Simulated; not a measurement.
**Molecular dynamics, with input and output: SnHClF (charge +1) (part 1 of 3)**

System: SnHClF, charge +1, SMILES [F][SnH+][Cl].
Method: RKS PBE0/def2-SVP.

It belongs to a series of runs on one base structure; here: dynamics from the start. Figures and captions count atoms from 1; the log counts them from 0 in places.

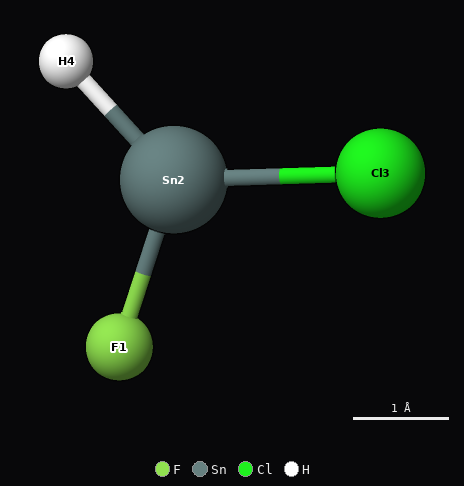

Fig. 1: The input geometry (ball-and-stick view, seen at an oblique angle; atoms are numbered from 1 in the order of the input). Sticks mark near contacts.

### Input file
```yaml
crystal:
  periodic: [false, false, false]
  atoms:
    - { symbol: F, position_ang: [-1.78766, -0.008238, 0.387538] }
    - { symbol: Sn, position_ang: [0.034975, 0.133461, -0.086791] }
    - { symbol: Cl, position_ang: [1.238533, -1.604942, 0.688556] }
    - { symbol: H, position_ang: [0.514162, 1.479718, -0.989303] }
total_charge: 1
basis:
  gaussian: { orbitals: def2-SVP }
hamiltonian:
  xc: pbe0
md:
  timestep: 0.5
  n_steps: 150
  ensemble: nvt_langevin
  temperature: 500.0
  initial_velocities: maxwell_boltzmann
  seed: 762382
  friction: 0.001
scf:
  lower_state_search: "off"
```

Machine: 1 thread of Intel Xeon @ 3.00GHz (Skylake/Cascade Lake), 16 GiB of memory available, shared host.

Command:
```bash
dft run input.yaml --threads 1 --pin off --max-ram 2048MiB --backend cpu --events-out ev --progress --plain --runs-dir out
```

### Log
```
Engine: dft, x86_64-unknown-linux-gnu
Functional definition: PBE0
  parameter a = 0.25
  parameter kappa = 0.804
  parameter beta = 0.06672455060314922
  exchange = (1 - a)*pbe_x(kappa = kappa, mu = beta*pi^2/3) + a*exact_x
  correlation = pbe_c(beta = beta)
these checks for a lower state are left out or cut short: stability, starts, cluster_reference, orbital_swaps, neighbouring_geometries, increment
735 factors; integrals over basis functions are off by at most 3.3e-4 eV
mean field evaluation 1: about -21057.1301 eV, gradient 7.2e1 eV
mean field evaluation 2: about -20884.7022 eV, gradient 2.5e2 eV
mean field evaluation 4: about -21065.2794 eV, gradient 2.3e1 eV
mean field evaluation 8: about -21066.8068 eV, gradient 1.9e-1 eV
mean field evaluation 16: about -21066.8070 eV, gradient 1.1e-5 eV
mean field -21066.80696139 eV, -774.1908762364 hartree, gradient 1.6e-6 eV, S^2 0.000000; 0 other end points of the search recorded, 0 dependent functions left out
the calculation of the forces begins
reference -21066.80698592 eV, -774.1908771380 hartree; 24, 24 occupied and 39, 39 virtual orbitals, 735 factors
md step     0: t =     0.00 fs  T =   375.0 K  F+E_penalty+E_count = -21066.80696139 eV  E_kin = 0.193890 eV  (16 SCF iters)
these checks for a lower state are left out or cut short: stability, starts, cluster_reference, orbital_swaps, neighbouring_geometries, increment
735 factors; integrals over basis functions are off by at most 3.3e-4 eV
mean field -21066.80520194 eV, -774.1908115778 hartree, gradient 3.1e-6 eV, S^2 0.000000; 0 other end points of the search recorded, 0 dependent functions left out
the calculation of the forces begins
reference -21066.80522649 eV, -774.1908124801 hartree; 24, 24 occupied and 39, 39 virtual orbitals, 735 factors
md step     1: t =     0.50 fs  T =   376.7 K  F+E_penalty+E_count = -21066.80520194 eV  E_kin = 0.194784 eV  (22 SCF iters)
[... from here on the SCF iterations and repeated set-up lines of each step are left out, up to the last step ...]
md step     2: t =     1.00 fs  T =   362.1 K  F+E_penalty+E_count = -21066.80005094 eV  E_kin = 0.187202 eV  (21 SCF iters)
md step     3: t =     1.50 fs  T =   357.0 K  F+E_penalty+E_count = -21066.79230683 eV  E_kin = 0.184568 eV  (21 SCF iters)
md step     4: t =     2.00 fs  T =   353.7 K  F+E_penalty+E_count = -21066.78316220 eV  E_kin = 0.182867 eV  (22 SCF iters)
md step     5: t =     2.50 fs  T =   338.8 K  F+E_penalty+E_count = -21066.77379368 eV  E_kin = 0.175159 eV  (22 SCF iters)
md step     6: t =     3.00 fs  T =   334.1 K  F+E_penalty+E_count = -21066.76558770 eV  E_kin = 0.172749 eV  (15 SCF iters)
md step     7: t =     3.50 fs  T =   322.1 K  F+E_penalty+E_count = -21066.75955592 eV  E_kin = 0.166530 eV  (15 SCF iters)
md step     8: t =     4.00 fs  T =   315.2 K  F+E_penalty+E_count = -21066.75605210 eV  E_kin = 0.162982 eV  (15 SCF iters)
md step     9: t =     4.50 fs  T =   303.3 K  F+E_penalty+E_count = -21066.75498904 eV  E_kin = 0.156801 eV  (15 SCF iters)
md step    10: t =     5.00 fs  T =   304.8 K  F+E_penalty+E_count = -21066.75605448 eV  E_kin = 0.157580 eV  (15 SCF iters)
md step    11: t =     5.50 fs  T =   299.4 K  F+E_penalty+E_count = -21066.75809931 eV  E_kin = 0.154803 eV  (15 SCF iters)
md step    12: t =     6.00 fs  T =   298.8 K  F+E_penalty+E_count = -21066.75995431 eV  E_kin = 0.154516 eV  (21 SCF iters)
md step    13: t =     6.50 fs  T =   310.7 K  F+E_penalty+E_count = -21066.76079277 eV  E_kin = 0.160642 eV  (21 SCF iters)
md step    14: t =     7.00 fs  T =   306.0 K  F+E_penalty+E_count = -21066.75978298 eV  E_kin = 0.158214 eV  (21 SCF iters)
md step    15: t =     7.50 fs  T =   307.8 K  F+E_penalty+E_count = -21066.75631082 eV  E_kin = 0.159160 eV  (21 SCF iters)
md step    16: t =     8.00 fs  T =   303.8 K  F+E_penalty+E_count = -21066.75012228 eV  E_kin = 0.157089 eV  (21 SCF iters)
md step    17: t =     8.50 fs  T =   279.3 K  F+E_penalty+E_count = -21066.74167737 eV  E_kin = 0.144409 eV  (21 SCF iters)
md step    18: t =     9.00 fs  T =   261.7 K  F+E_penalty+E_count = -21066.73148270 eV  E_kin = 0.135299 eV  (22 SCF iters)
md step    19: t =     9.50 fs  T =   246.3 K  F+E_penalty+E_count = -21066.71990008 eV  E_kin = 0.127371 eV  (15 SCF iters)
md step    20: t =    10.00 fs  T =   213.0 K  F+E_penalty+E_count = -21066.70800671 eV  E_kin = 0.110145 eV  (15 SCF iters)
md step    21: t =    10.50 fs  T =   190.6 K  F+E_penalty+E_count = -21066.69715287 eV  E_kin = 0.098565 eV  (15 SCF iters)
md step    22: t =    11.00 fs  T =   176.2 K  F+E_penalty+E_count = -21066.68787598 eV  E_kin = 0.091090 eV  (14 SCF iters)
md step    23: t =    11.50 fs  T =   158.3 K  F+E_penalty+E_count = -21066.68055898 eV  E_kin = 0.081858 eV  (14 SCF iters)
md step    24: t =    12.00 fs  T =   153.6 K  F+E_penalty+E_count = -21066.67571981 eV  E_kin = 0.079436 eV  (14 SCF iters)
md step    25: t =    12.50 fs  T =   156.8 K  F+E_penalty+E_count = -21066.67324668 eV  E_kin = 0.081057 eV  (14 SCF iters)
md step    26: t =    13.00 fs  T =   152.0 K  F+E_penalty+E_count = -21066.67299894 eV  E_kin = 0.078577 eV  (14 SCF iters)
md step    27: t =    13.50 fs  T =   161.2 K  F+E_penalty+E_count = -21066.67481401 eV  E_kin = 0.083331 eV  (14 SCF iters)
md step    28: t =    14.00 fs  T =   168.3 K  F+E_penalty+E_count = -21066.67798425 eV  E_kin = 0.087009 eV  (14 SCF iters)
md step    29: t =    14.50 fs  T =   183.6 K  F+E_penalty+E_count = -21066.68211605 eV  E_kin = 0.094936 eV  (15 SCF iters)
md step    30: t =    15.00 fs  T =   186.8 K  F+E_penalty+E_count = -21066.68650952 eV  E_kin = 0.096602 eV  (15 SCF iters)
md step    31: t =    15.50 fs  T =   189.6 K  F+E_penalty+E_count = -21066.69030466 eV  E_kin = 0.098043 eV  (22 SCF iters)
md step    32: t =    16.00 fs  T =   202.0 K  F+E_penalty+E_count = -21066.69270881 eV  E_kin = 0.104429 eV  (22 SCF iters)
md step    33: t =    16.50 fs  T =   205.5 K  F+E_penalty+E_count = -21066.69286187 eV  E_kin = 0.106257 eV  (22 SCF iters)
md step    34: t =    17.00 fs  T =   204.0 K  F+E_penalty+E_count = -21066.69026229 eV  E_kin = 0.105493 eV  (22 SCF iters)
md step    35: t =    17.50 fs  T =   201.6 K  F+E_penalty+E_count = -21066.68480353 eV  E_kin = 0.104245 eV  (22 SCF iters)
md step    36: t =    18.00 fs  T =   181.8 K  F+E_penalty+E_count = -21066.67694384 eV  E_kin = 0.094011 eV  (22 SCF iters)
md step    37: t =    18.50 fs  T =   172.8 K  F+E_penalty+E_count = -21066.66733741 eV  E_kin = 0.089359 eV  (22 SCF iters)
md step    38: t =    19.00 fs  T =   149.9 K  F+E_penalty+E_count = -21066.65709515 eV  E_kin = 0.077502 eV  (21 SCF iters)
md step    39: t =    19.50 fs  T =   135.8 K  F+E_penalty+E_count = -21066.64811723 eV  E_kin = 0.070204 eV  (15 SCF iters)
md step    40: t =    20.00 fs  T =   128.7 K  F+E_penalty+E_count = -21066.64226355 eV  E_kin = 0.066532 eV  (14 SCF iters)
md step    41: t =    20.50 fs  T =   127.1 K  F+E_penalty+E_count = -21066.64063018 eV  E_kin = 0.065741 eV  (13 SCF iters)
md step    42: t =    21.00 fs  T =   133.6 K  F+E_penalty+E_count = -21066.64395392 eV  E_kin = 0.069059 eV  (15 SCF iters)
md step    43: t =    21.50 fs  T =   147.8 K  F+E_penalty+E_count = -21066.65164898 eV  E_kin = 0.076444 eV  (15 SCF iters)
md step    44: t =    22.00 fs  T =   165.2 K  F+E_penalty+E_count = -21066.66200133 eV  E_kin = 0.085411 eV  (15 SCF iters)
md step    45: t =    22.50 fs  T =   195.2 K  F+E_penalty+E_count = -21066.67411741 eV  E_kin = 0.100924 eV  (23 SCF iters)
md step    46: t =    23.00 fs  T =   217.2 K  F+E_penalty+E_count = -21066.68615683 eV  E_kin = 0.112289 eV  (23 SCF iters)
md step    47: t =    23.50 fs  T =   236.4 K  F+E_penalty+E_count = -21066.69602374 eV  E_kin = 0.122209 eV  (22 SCF iters)
md step    48: t =    24.00 fs  T =   248.5 K  F+E_penalty+E_count = -21066.70255056 eV  E_kin = 0.128461 eV  (22 SCF iters)
md step    49: t =    24.50 fs  T =   240.1 K  F+E_penalty+E_count = -21066.70538075 eV  E_kin = 0.124158 eV  (21 SCF iters)
md step    50: t =    25.00 fs  T =   237.5 K  F+E_penalty+E_count = -21066.70488201 eV  E_kin = 0.122793 eV  (22 SCF iters)
md step    51: t =    25.50 fs  T =   232.8 K  F+E_penalty+E_count = -21066.70164650 eV  E_kin = 0.120363 eV  (22 SCF iters)
md step    52: t =    26.00 fs  T =   225.3 K  F+E_penalty+E_count = -21066.69633125 eV  E_kin = 0.116507 eV  (22 SCF iters)
md step    53: t =    26.50 fs  T =   206.1 K  F+E_penalty+E_count = -21066.69000934 eV  E_kin = 0.106555 eV  (22 SCF iters)
md step    54: t =    27.00 fs  T =   204.4 K  F+E_penalty+E_count = -21066.68384547 eV  E_kin = 0.105686 eV  (15 SCF iters)
md step    55: t =    27.50 fs  T =   190.6 K  F+E_penalty+E_count = -21066.67846973 eV  E_kin = 0.098523 eV  (15 SCF iters)
md step    56: t =    28.00 fs  T =   175.1 K  F+E_penalty+E_count = -21066.67486794 eV  E_kin = 0.090547 eV  (15 SCF iters)
md step    57: t =    28.50 fs  T =   183.1 K  F+E_penalty+E_count = -21066.67397474 eV  E_kin = 0.094679 eV  (15 SCF iters)
md step    58: t =    29.00 fs  T =   194.2 K  F+E_penalty+E_count = -21066.67588394 eV  E_kin = 0.100420 eV  (15 SCF iters)
md step    59: t =    29.50 fs  T =   203.1 K  F+E_penalty+E_count = -21066.68070448 eV  E_kin = 0.105000 eV  (14 SCF iters)
md step    60: t =    30.00 fs  T =   220.9 K  F+E_penalty+E_count = -21066.68858240 eV  E_kin = 0.114202 eV  (15 SCF iters)
md step    61: t =    30.50 fs  T =   236.3 K  F+E_penalty+E_count = -21066.69884929 eV  E_kin = 0.122186 eV  (14 SCF iters)
md step    62: t =    31.00 fs  T =   253.5 K  F+E_penalty+E_count = -21066.71050315 eV  E_kin = 0.131046 eV  (15 SCF iters)
md step    63: t =    31.50 fs  T =   276.9 K  F+E_penalty+E_count = -21066.72281509 eV  E_kin = 0.143158 eV  (15 SCF iters)
md step    64: t =    32.00 fs  T =   308.6 K  F+E_penalty+E_count = -21066.73476138 eV  E_kin = 0.159560 eV  (22 SCF iters)
md step    65: t =    32.50 fs  T =   328.6 K  F+E_penalty+E_count = -21066.74529612 eV  E_kin = 0.169915 eV  (22 SCF iters)
md step    66: t =    33.00 fs  T =   346.2 K  F+E_penalty+E_count = -21066.75351840 eV  E_kin = 0.178991 eV  (22 SCF iters)
md step    67: t =    33.50 fs  T =   353.5 K  F+E_penalty+E_count = -21066.75833653 eV  E_kin = 0.182760 eV  (22 SCF iters)
md step    68: t =    34.00 fs  T =   339.1 K  F+E_penalty+E_count = -21066.75944127 eV  E_kin = 0.175322 eV  (22 SCF iters)
md step    69: t =    34.50 fs  T =   335.9 K  F+E_penalty+E_count = -21066.75723932 eV  E_kin = 0.173652 eV  (22 SCF iters)
md step    70: t =    35.00 fs  T =   328.1 K  F+E_penalty+E_count = -21066.75227465 eV  E_kin = 0.169663 eV  (22 SCF iters)
md step    71: t =    35.50 fs  T =   327.2 K  F+E_penalty+E_count = -21066.74574694 eV  E_kin = 0.169164 eV  (22 SCF iters)
md step    72: t =    36.00 fs  T =   315.2 K  F+E_penalty+E_count = -21066.73905321 eV  E_kin = 0.162990 eV  (22 SCF iters)
md step    73: t =    36.50 fs  T =   320.5 K  F+E_penalty+E_count = -21066.73331541 eV  E_kin = 0.165727 eV  (15 SCF iters)
md step    74: t =    37.00 fs  T =   322.0 K  F+E_penalty+E_count = -21066.73014091 eV  E_kin = 0.166501 eV  (15 SCF iters)
md step    75: t =    37.50 fs  T =   332.7 K  F+E_penalty+E_count = -21066.73089191 eV  E_kin = 0.172020 eV  (15 SCF iters)
md step    76: t =    38.00 fs  T =   332.9 K  F+E_penalty+E_count = -21066.73551286 eV  E_kin = 0.172141 eV  (15 SCF iters)
md step    77: t =    38.50 fs  T =   350.7 K  F+E_penalty+E_count = -21066.74327707 eV  E_kin = 0.181351 eV  (15 SCF iters)
md step    78: t =    39.00 fs  T =   375.5 K  F+E_penalty+E_count = -21066.75301009 eV  E_kin = 0.194139 eV  (22 SCF iters)
md step    79: t =    39.50 fs  T =   402.4 K  F+E_penalty+E_count = -21066.76300554 eV  E_kin = 0.208082 eV  (22 SCF iters)
md step    80: t =    40.00 fs  T =   415.7 K  F+E_penalty+E_count = -21066.77130396 eV  E_kin = 0.214958 eV  (22 SCF iters)
md step    81: t =    40.50 fs  T =   434.8 K  F+E_penalty+E_count = -21066.77663499 eV  E_kin = 0.224818 eV  (22 SCF iters)
md step    82: t =    41.00 fs  T =   436.0 K  F+E_penalty+E_count = -21066.77821769 eV  E_kin = 0.225439 eV  (22 SCF iters)
md step    83: t =    41.50 fs  T =   428.1 K  F+E_penalty+E_count = -21066.77588925 eV  E_kin = 0.221327 eV  (22 SCF iters)
md step    84: t =    42.00 fs  T =   421.9 K  F+E_penalty+E_count = -21066.77003349 eV  E_kin = 0.218140 eV  (22 SCF iters)
md step    85: t =    42.50 fs  T =   411.0 K  F+E_penalty+E_count = -21066.76131343 eV  E_kin = 0.212490 eV  (22 SCF iters)
md step    86: t =    43.00 fs  T =   396.0 K  F+E_penalty+E_count = -21066.75069267 eV  E_kin = 0.204758 eV  (22 SCF iters)
md step    87: t =    43.50 fs  T =   361.2 K  F+E_penalty+E_count = -21066.73922831 eV  E_kin = 0.186735 eV  (22 SCF iters)
md step    88: t =    44.00 fs  T =   336.8 K  F+E_penalty+E_count = -21066.72807462 eV  E_kin = 0.174134 eV  (21 SCF iters)
md step    89: t =    44.50 fs  T =   319.0 K  F+E_penalty+E_count = -21066.71809215 eV  E_kin = 0.164933 eV  (15 SCF iters)
md step    90: t =    45.00 fs  T =   301.5 K  F+E_penalty+E_count = -21066.70968425 eV  E_kin = 0.155893 eV  (15 SCF iters)
md step    91: t =    45.50 fs  T =   287.3 K  F+E_penalty+E_count = -21066.70381810 eV  E_kin = 0.148550 eV  (15 SCF iters)
md step    92: t =    46.00 fs  T =   283.2 K  F+E_penalty+E_count = -21066.70099559 eV  E_kin = 0.146431 eV  (15 SCF iters)
md step    93: t =    46.50 fs  T =   273.6 K  F+E_penalty+E_count = -21066.70110065 eV  E_kin = 0.141464 eV  (15 SCF iters)
md step    94: t =    47.00 fs  T =   283.6 K  F+E_penalty+E_count = -21066.70387051 eV  E_kin = 0.146638 eV  (15 SCF iters)
md step    95: t =    47.50 fs  T =   294.1 K  F+E_penalty+E_count = -21066.70810027 eV  E_kin = 0.152066 eV  (14 SCF iters)
md step    96: t =    48.00 fs  T =   313.9 K  F+E_penalty+E_count = -21066.71288842 eV  E_kin = 0.162276 eV  (15 SCF iters)
md step    97: t =    48.50 fs  T =   318.2 K  F+E_penalty+E_count = -21066.71752987 eV  E_kin = 0.164522 eV  (22 SCF iters)
md step    98: t =    49.00 fs  T =   323.9 K  F+E_penalty+E_count = -21066.72079218 eV  E_kin = 0.167464 eV  (21 SCF iters)
md step    99: t =    49.50 fs  T =   338.7 K  F+E_penalty+E_count = -21066.72120313 eV  E_kin = 0.175126 eV  (21 SCF iters)
md step   100: t =    50.00 fs  T =   337.5 K  F+E_penalty+E_count = -21066.71768030 eV  E_kin = 0.174477 eV  (21 SCF iters)
md step   101: t =    50.50 fs  T =   322.6 K  F+E_penalty+E_count = -21066.70994215 eV  E_kin = 0.166790 eV  (21 SCF iters)
md step   102: t =    51.00 fs  T =   304.8 K  F+E_penalty+E_count = -21066.69807809 eV  E_kin = 0.157613 eV  (21 SCF iters)
md step   103: t =    51.50 fs  T =   274.5 K  F+E_penalty+E_count = -21066.68280278 eV  E_kin = 0.141913 eV  (21 SCF iters)
md step   104: t =    52.00 fs  T =   240.2 K  F+E_penalty+E_count = -21066.66519585 eV  E_kin = 0.124187 eV  (21 SCF iters)
md step   105: t =    52.50 fs  T =   206.7 K  F+E_penalty+E_count = -21066.64695134 eV  E_kin = 0.106891 eV  (22 SCF iters)
md step   106: t =    53.00 fs  T =   165.1 K  F+E_penalty+E_count = -21066.63077830 eV  E_kin = 0.085378 eV  (15 SCF iters)
md step   107: t =    53.50 fs  T =   143.9 K  F+E_penalty+E_count = -21066.61884768 eV  E_kin = 0.074399 eV  (14 SCF iters)
md step   108: t =    54.00 fs  T =   134.6 K  F+E_penalty+E_count = -21066.61255887 eV  E_kin = 0.069597 eV  (14 SCF iters)
md step   109: t =    54.50 fs  T =   131.3 K  F+E_penalty+E_count = -21066.61200993 eV  E_kin = 0.067893 eV  (14 SCF iters)
md step   110: t =    55.00 fs  T =   132.7 K  F+E_penalty+E_count = -21066.61645288 eV  E_kin = 0.068627 eV  (15 SCF iters)
md step   111: t =    55.50 fs  T =   146.5 K  F+E_penalty+E_count = -21066.62418155 eV  E_kin = 0.075744 eV  (21 SCF iters)
md step   112: t =    56.00 fs  T =   161.2 K  F+E_penalty+E_count = -21066.63359507 eV  E_kin = 0.083339 eV  (21 SCF iters)
md step   113: t =    56.50 fs  T =   186.3 K  F+E_penalty+E_count = -21066.64353834 eV  E_kin = 0.096315 eV  (21 SCF iters)
md step   114: t =    57.00 fs  T =   202.4 K  F+E_penalty+E_count = -21066.65198239 eV  E_kin = 0.104639 eV  (21 SCF iters)
md step   115: t =    57.50 fs  T =   212.9 K  F+E_penalty+E_count = -21066.65724440 eV  E_kin = 0.110083 eV  (21 SCF iters)
md step   116: t =    58.00 fs  T =   216.3 K  F+E_penalty+E_count = -21066.65861734 eV  E_kin = 0.111842 eV  (21 SCF iters)
md step   117: t =    58.50 fs  T =   220.3 K  F+E_penalty+E_count = -21066.65614925 eV  E_kin = 0.113923 eV  (21 SCF iters)
md step   118: t =    59.00 fs  T =   222.6 K  F+E_penalty+E_count = -21066.65039202 eV  E_kin = 0.115089 eV  (21 SCF iters)
md step   119: t =    59.50 fs  T =   213.6 K  F+E_penalty+E_count = -21066.64213675 eV  E_kin = 0.110433 eV  (21 SCF iters)
md step   120: t =    60.00 fs  T =   194.8 K  F+E_penalty+E_count = -21066.63256831 eV  E_kin = 0.100723 eV  (21 SCF iters)
md step   121: t =    60.50 fs  T =   175.9 K  F+E_penalty+E_count = -21066.62350189 eV  E_kin = 0.090959 eV  (22 SCF iters)
md step   122: t =    61.00 fs  T =   160.3 K  F+E_penalty+E_count = -21066.61663741 eV  E_kin = 0.082901 eV  (15 SCF iters)
md step   123: t =    61.50 fs  T =   147.1 K  F+E_penalty+E_count = -21066.61275870 eV  E_kin = 0.076063 eV  (15 SCF iters)
md step   124: t =    62.00 fs  T =   137.9 K  F+E_penalty+E_count = -21066.61273892 eV  E_kin = 0.071322 eV  (14 SCF iters)
md step   125: t =    62.50 fs  T =   142.6 K  F+E_penalty+E_count = -21066.61724243 eV  E_kin = 0.073741 eV  (13 SCF iters)
md step   126: t =    63.00 fs  T =   160.8 K  F+E_penalty+E_count = -21066.62619180 eV  E_kin = 0.083131 eV  (14 SCF iters)
md step   127: t =    63.50 fs  T =   185.9 K  F+E_penalty+E_count = -21066.63885008 eV  E_kin = 0.096132 eV  (15 SCF iters)
md step   128: t =    64.00 fs  T =   210.2 K  F+E_penalty+E_count = -21066.65447718 eV  E_kin = 0.108682 eV  (15 SCF iters)
md step   129: t =    64.50 fs  T =   247.7 K  F+E_penalty+E_count = -21066.67251453 eV  E_kin = 0.128056 eV  (22 SCF iters)
md step   130: t =    65.00 fs  T =   279.5 K  F+E_penalty+E_count = -21066.69165361 eV  E_kin = 0.144508 eV  (22 SCF iters)
md step   131: t =    65.50 fs  T =   303.2 K  F+E_penalty+E_count = -21066.71025849 eV  E_kin = 0.156764 eV  (22 SCF iters)
md step   132: t =    66.00 fs  T =   335.8 K  F+E_penalty+E_count = -21066.72695739 eV  E_kin = 0.173641 eV  (21 SCF iters)
md step   133: t =    66.50 fs  T =   349.3 K  F+E_penalty+E_count = -21066.74028328 eV  E_kin = 0.180616 eV  (21 SCF iters)
md step   134: t =    67.00 fs  T =   381.9 K  F+E_penalty+E_count = -21066.74944860 eV  E_kin = 0.197478 eV  (21 SCF iters)
md step   135: t =    67.50 fs  T =   390.0 K  F+E_penalty+E_count = -21066.75387144 eV  E_kin = 0.201671 eV  (21 SCF iters)
md step   136: t =    68.00 fs  T =   388.7 K  F+E_penalty+E_count = -21066.75344501 eV  E_kin = 0.200983 eV  (21 SCF iters)
md step   137: t =    68.50 fs  T =   374.4 K  F+E_penalty+E_count = -21066.74891302 eV  E_kin = 0.193584 eV  (21 SCF iters)
md step   138: t =    69.00 fs  T =   364.0 K  F+E_penalty+E_count = -21066.74194056 eV  E_kin = 0.188212 eV  (21 SCF iters)
md step   139: t =    69.50 fs  T =   351.4 K  F+E_penalty+E_count = -21066.73483002 eV  E_kin = 0.181698 eV  (21 SCF iters)
md step   140: t =    70.00 fs  T =   334.9 K  F+E_penalty+E_count = -21066.72985585 eV  E_kin = 0.173132 eV  (22 SCF iters)
md step   141: t =    70.50 fs  T =   324.8 K  F+E_penalty+E_count = -21066.72891955 eV  E_kin = 0.167948 eV  (15 SCF iters)
md step   142: t =    71.00 fs  T =   337.7 K  F+E_penalty+E_count = -21066.73272212 eV  E_kin = 0.174608 eV  (15 SCF iters)
md step   143: t =    71.50 fs  T =   341.8 K  F+E_penalty+E_count = -21066.74073776 eV  E_kin = 0.176718 eV  (14 SCF iters)
md step   144: t =    72.00 fs  T =   369.6 K  F+E_penalty+E_count = -21066.75202173 eV  E_kin = 0.191081 eV  (15 SCF iters)
md step   145: t =    72.50 fs  T =   397.0 K  F+E_penalty+E_count = -21066.76459466 eV  E_kin = 0.205244 eV  (21 SCF iters)
```

The PBE0/def2-SVP dynamics run behind this (4 atoms in its input) took 4.2 min on one thread of Intel Xeon Platinum 8275CL (Skylake/Cascade Lake). The machine was shared with other jobs. The program was a development build.
